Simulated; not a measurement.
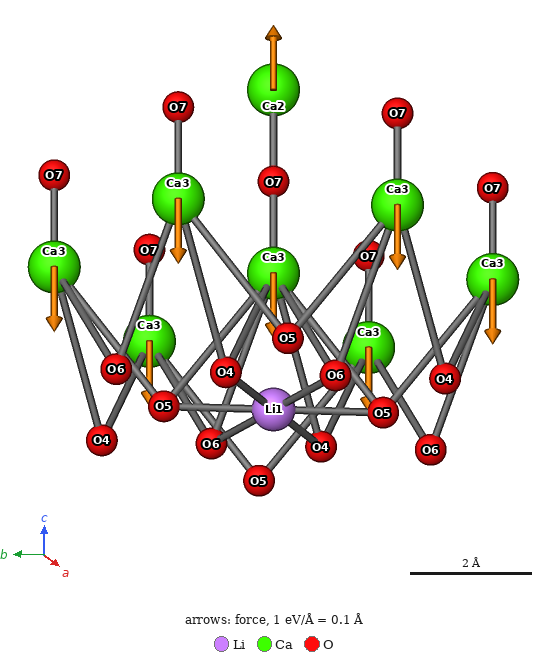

Starting geometry of solid LiCa$_{2}$O$_{4}$ (a generated structure, set up in P6/mmm) (coarse preliminary run) with the computed forces as orange arrows. A ball-and-stick model of the atoms within 4.2 Å of the atom that moves most (axes of the cell of the calculation), seen from a free direction.

The calculation used an electronic-structure code, DFT PBE, scalar-relativistic, plane waves, PAW. Settings: plane-wave cutoff 420 eV; k-point mesh 6 × 6 × 2; occupations gaussian; smearing width 0.1 eV; no spin polarisation; cell and atoms relaxed; force threshold 0.04 eV/Å; at most 70 steps.

Q: What follows when this structure is relaxed?

A: It isn't relaxed: the largest force vector, on Ca atoms, is 11.75 eV/Å. The atoms end up moving mostly along the starting forces (cosine between the two patterns 1.00). Over 7 accepted moves (9 points after the start) the energy falls by 796 meV per atom. Largest force component: 12 eV/Å at the start, 0.014 eV/Å at the end. The pressure goes from 39.30 to −0.01 GPa. At 2 points the geometry stayed and the basis and grid were re-selected for the new cell (energy shift of 37.9 meV per atom at most each time). The largest moves relative to the cell, 0.35 Å, are those of Ca2 and Ca3. Ca3 goes along −c. O and Li stay in place. The drawn cell changes as follows: a = b 3.660 → 4.207 Å (+15.0 %), c 8.186 → 8.108 Å (−1.0 %); the volume changes by +30.9 %. Near-neighbour distances that change, for instance: Ca2–Ca3 3.291 → 3.953 Å, Li1–Ca2 2.448 → 2.078 Å, Ca2–O7 1.646 → 1.976 Å, Li1–O4 1.830 → 2.104 Å. The space group stays P6/mmm (No. 191). Cost: 34 s on 1 thread of Arm Neoverse V1, on a shared host, peak memory 0.38 GiB.

Limits of the set-up: the k-point mesh is coarse for a cell with partly filled bands; an odd number of electrons was run without spin polarisation, which fails if the electron would localise.
